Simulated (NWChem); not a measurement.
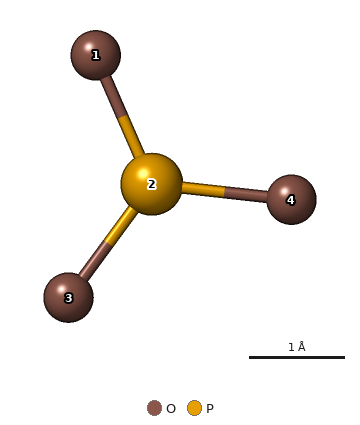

The structure (ball-and-stick view, seen on its broad side; atoms are numbered from 1 in the order of the input). Bond lengths as drawn: O–P 1.48 Å.

GW calculation, with input and output: PO3 (charge −1) (part 1 of 2)

System: PO3 (metaphosphate (po31-) (8ci,9ci)), charge −1, SMILES O=P(=O)[O-].
Method: G0W0 (M08-HX)/STO-3G, RKS (NWChem 7.3.0).

The geometry comes from this level: GFN2-xTB.

**Input**
```
start calc
title "O3P gw"
memory 2200 mb
charge -1

geometry noautosym nocenter noautoz
  O        0.579960      -0.419440      -1.297400
  P        0.000330       0.000460      -0.000130
  O       -1.057020       1.037780       0.038020
  O        0.476740      -0.618790       1.259510
end

basis
  * library STO-3G
end

basis "ri basis" spherical bse
  * library def2-TZVP-RIFIT
end

dft
  xc m08-hx
  grid xfine
  convergence energy 1e-05
  direct
  mulliken
end

gw
  method analytic
  states alpha occ 1 vir 1
end

task dft gw
```

Hardware: 1 thread of INTEL XEON PLATINUM @ 2.30GHz (Emerald Rapids), 24 GiB of memory available, shared host.

Launch command:
```bash
nwchem calc.nw > calc.out
```

**Log**
```
Northwest Computational Chemistry Package (NWChem) 7.3.0
             --------------------------------------------------------

           Job information
           ---------------

    nwchem branch   = 7.3.0
    use scalapack   = T
    input           = calc.nw
    prefix          = calc.
    data base       = ./calc.db
    status          = startup
    nproc           =        1

           Memory information
           ------------------

    heap     =     72089600 doubles =      550.0 Mbytes
    stack    =     72089597 doubles =      550.0 Mbytes
    global   =    144179200 doubles =     1100.0 Mbytes (distinct from heap & stack)
    total    =    288358397 doubles =     2200.0 Mbytes
    verify   = yes
    hardfail = no

           Directory information
           ---------------------

  0 permanent = .
  0 scratch   = .

                                NWChem Input Module
                                -------------------

                                      O3P gw
                                      ------

 Scaling coordinates for geometry "geometry" by  1.889725989
 (inverse scale =  0.529177249)

                             Geometry "geometry" -> ""
                             -------------------------

 Output coordinates in angstroms (scale by  1.889725989 to convert to a.u.)

  No.       Tag          Charge          X              Y              Z
 ---- ---------------- ---------- -------------- -------------- --------------
    1 O                    8.0000     0.57996000    -0.41944000    -1.29740000
    2 P                   15.0000     0.00033000     0.00046000    -0.00013000
    3 O                    8.0000    -1.05702000     1.03778000     0.03802000
    4 O                    8.0000     0.47674000    -0.61879000     1.25951000

      Atomic Mass
      -----------

      O                 15.994910
      P                 30.973760

 Effective nuclear repulsion energy (a.u.)     168.1416219011

            Nuclear Dipole moment (a.u.)
            ----------------------------
        X                 Y               Z
 ---------------- ---------------- ----------------
     0.0045164451     0.0062360958    -0.0017196506

            XYZ format geometry
            -------------------
     4
 geometry
 O                     0.57996000    -0.41944000    -1.29740000
 P                     0.00033000     0.00046000    -0.00013000
 O                    -1.05702000     1.03778000     0.03802000
 O                     0.47674000    -0.61879000     1.25951000

 ==============================================================================
                                internuclear distances
 ------------------------------------------------------------------------------
       center one      |      center two      | atomic units |  angstroms
 ------------------------------------------------------------------------------
    2 P                |   1 O                |     2.79985  |     1.48162
    3 O                |   2 P                |     2.80003  |     1.48171
    4 O                |   2 P                |     2.80109  |     1.48227
 ------------------------------------------------------------------------------
                         number of included internuclear distances:          3
 ==============================================================================

 ==============================================================================
                                 internuclear angles
 ------------------------------------------------------------------------------
        center 1       |       center 2       |       center 3       |  degrees
 ------------------------------------------------------------------------------
    1 O                |   2 P                |   3 O                |   120.01
    1 O                |   2 P                |   4 O                |   120.00
    3 O                |   2 P                |   4 O                |   120.00
 ------------------------------------------------------------------------------
                            number of included internuclear angles:          3
 ==============================================================================

 Summary of "ao basis" -> "" (cartesian)
 ------------------------------------------------------------------------------
       Tag                 Description            Shells   Functions and Types
 ---------------- ------------------------------  ------  ---------------------
 *                           STO-3G                   on all atoms

 Summary of "ri basis" -> "" (spherical)
 ------------------------------------------------------------------------------
       Tag                 Description            Shells   Functions and Types
 ---------------- ------------------------------  ------  ---------------------
 *                      def2-TZVP-RIFIT               on all atoms

                                 NWChem GW Module
                                 ----------------

                                      O3P gw

                                 NWChem DFT Module
                                 -----------------

                                      O3P gw

                      Basis "ao basis" -> "ao basis" (cartesian)
                      -----
  [basis functions not shown]

 Summary of "ao basis" -> "ao basis" (cartesian)
 ------------------------------------------------------------------------------
       Tag                 Description            Shells   Functions and Types
 ---------------- ------------------------------  ------  ---------------------
 O                           STO-3G                  3        5   2s1p
 P                           STO-3G                  5        9   3s2p

 Summary of "ao basis" -> "ao basis" (cartesian)
 ------------------------------------------------------------------------------
       Tag                 Description            Shells   Functions and Types
 ---------------- ------------------------------  ------  ---------------------
 O                           STO-3G                  3        5   2s1p
 P                           STO-3G                  5        9   3s2p

  Caching 1-el integrals

            General Information
            -------------------
          SCF calculation type: DFT
          Wavefunction type:  closed shell.
          No. of atoms     :     4
          No. of electrons :    40
           Alpha electrons :    20
            Beta electrons :    20
          Charge           :    -1
          Spin multiplicity:     1
          Use of symmetry is: off; symmetry adaption is: off
          Maximum number of iterations:  50
          This is a Direct SCF calculation.
          AO basis - number of functions:    24
                     number of shells:    14
          Convergence on energy requested:  1.00D-05
          Convergence on density requested:  1.00D-05
          Convergence on gradient requested:  5.00D-04

              XC Information
              --------------
                       M08-HX Method XC Functional
                     Hartree-Fock (Exact) Exchange  0.522
                        M08-HX gradient correction  1.000
                      M08-HX Correlation Potential  1.000

             Grid Information
             ----------------
          Grid used for XC integration:  xfine
          Radial quadrature: Mura-Knowles
          Angular quadrature: Lebedev.
          Tag              B.-S. Rad. Rad. Pts. Rad. Cut. Ang. Pts.
          ---              ---------- --------- --------- ---------
          O                   0.60      100           7.0      1454
          P                   1.00      125           5.0      1454
          Grid pruning is: on
          Number of quadrature shells:   425
          Spatial weights used:  Erf1

          Convergence Information
          -----------------------
          Convergence aids based upon iterative change in
          total energy or number of iterations.
          Levelshifting, if invoked, occurs when the
          HOMO/LUMO gap drops below (HL_TOL):  1.00D-02
          DIIS, if invoked, will attempt to extrapolate
          using up to (NFOCK): 10 stored Fock matrices.

                    Damping( 0%)  Levelshifting(0.5)       DIIS
                  --------------- ------------------- ---------------
          dE  on:    start            ASAP                start
          dE off:    2 iters         50 iters            50 iters

      Screening Tolerance Information
      -------------------------------
          Density screening/tol_rho:  1.00D-10
          AO Gaussian exp screening on grid/accAOfunc:  12
          CD Gaussian exp screening on grid/accCDfunc:  20
          XC Gaussian exp screening on grid/accXCfunc:  20
          Schwarz screening/accCoul:  1.00D-08

      Superposition of Atomic Density Guess
      -------------------------------------

 Sum of atomic energies:        -558.12718455

 Renormalizing density from      39.00 to     40

      Non-variational initial energy
      ------------------------------

 Total energy =    -566.775099
 1-e energy   =   -1143.787992
 2-e energy   =     408.871271
 HOMO         =       0.150028
 LUMO         =       0.648381

   Time after variat. SCF:      0.1

     ---------------------------------------------
      Total Density - Mulliken Population Analysis
     ---------------------------------------------

    Atom       Charge   Shell Charges
 -----------   ------   -------------------------------------------------------
    1 O    8     9.13   2.00  1.89  5.25
    2 P   15    12.60   2.00  1.99  5.88  0.99  1.74
    3 O    8     9.13   2.00  1.89  5.25
    4 O    8     9.14   2.00  1.89  5.25
   Time prior to 1st pass:      0.1

 Grid_pts file          = ./calc.gridpts.0
 Record size in doubles =  12289        No. of grid_pts per rec  =   3070
 Max. records in memory =    223        Max. recs in file   = *********

           Memory utilization after 1st SCF pass:
           Heap Space remaining (MW):       35.79            35793296
          Stack Space remaining (MW):       72.09            72089308

   convergence    iter        energy       DeltaE   RMS-Dens  Diis-err    time
 ---------------- ----- ----------------- --------- --------- ---------  ------
 d= 0,ls=0.0,diis     1   -559.1594583688 -7.27D+02  1.16D-01  2.11D+00     0.5
 Grid integrated density:      40.000000478590
 Requested integration accuracy:   0.10E-07
 d= 0,ls=0.0,diis     2   -559.4020299534 -2.43D-01  4.65D-02  9.06D-01     0.8
 Grid integrated density:      40.000000426251
 Requested integration accuracy:   0.10E-07
 d= 0,ls=0.0,diis     3   -559.5645493157 -1.63D-01  9.07D-04  1.58D-04     1.1
 Grid integrated density:      40.000000425931
 Requested integration accuracy:   0.10E-07
 d= 0,ls=0.0,diis     4   -559.5645880476 -3.87D-05  4.50D-04  1.99D-05     1.3
 Grid integrated density:      40.000000556184
 Requested integration accuracy:   0.10E-07
 d= 0,ls=0.0,diis     5   -559.5645873024  7.45D-07  2.56D-04  3.32D-05     1.7
 Grid integrated density:      40.000000556234
 Requested integration accuracy:   0.10E-07
 d= 0,ls=0.0,diis     6   -559.5645930093 -5.71D-06  2.66D-05  8.09D-08     2.0
 Grid integrated density:      40.000000556257
 Requested integration accuracy:   0.10E-07
 d= 0,ls=0.0,diis     7   -559.5645930335 -2.42D-08  1.91D-06  4.74D-10     2.3

         Total DFT energy =     -559.564593033498
      One electron energy =    -1125.437993074526
           Coulomb energy =      447.719268004320
    Exchange-Corr. energy =      -49.987489864379
 Nuclear repulsion energy =      168.141621901088

 Numeric. integr. density =       40.000000556257

     Total iterative time =      2.2s

                       DFT Final Molecular Orbital Analysis
                       ------------------------------------

 Vector    1  Occ=2.000000D+00  E=-7.679596D+01
              MO Center=  3.3D-04,  4.6D-04, -1.3D-04, r^2= 4.1D-03
   Bfn.  Coefficient  Atom+Function         Bfn.  Coefficient  Atom+Function
  ----- ------------  ---------------      ----- ------------  ---------------
     6      0.993754  2 P  s

 Vector    2  Occ=2.000000D+00  E=-1.877702D+01
              MO Center=  2.0D-01, -8.9D-02, -9.4D-01, r^2= 1.3D+00
   Bfn.  Coefficient  Atom+Function         Bfn.  Coefficient  Atom+Function
  ----- ------------  ---------------      ----- ------------  ---------------
     1      0.861818  1 O  s                 15      0.475636  3 O  s
    20      0.135218  4 O  s

 Vector    3  Occ=2.000000D+00  E=-1.877697D+01
              MO Center= -6.6D-01,  6.8D-01, -2.8D-01, r^2= 1.2D+00
   Bfn.  Coefficient  Atom+Function         Bfn.  Coefficient  Atom+Function
  ----- ------------  ---------------      ----- ------------  ---------------
    15      0.865274  3 O  s                  1     -0.485714  1 O  s
    20      0.051916  4 O  s
```

The NWChem run behind this (4 atoms in its input) took 3.3 s on one thread of Intel Xeon Platinum 8581C (Emerald Rapids). The machine was shared, so the time is rough.
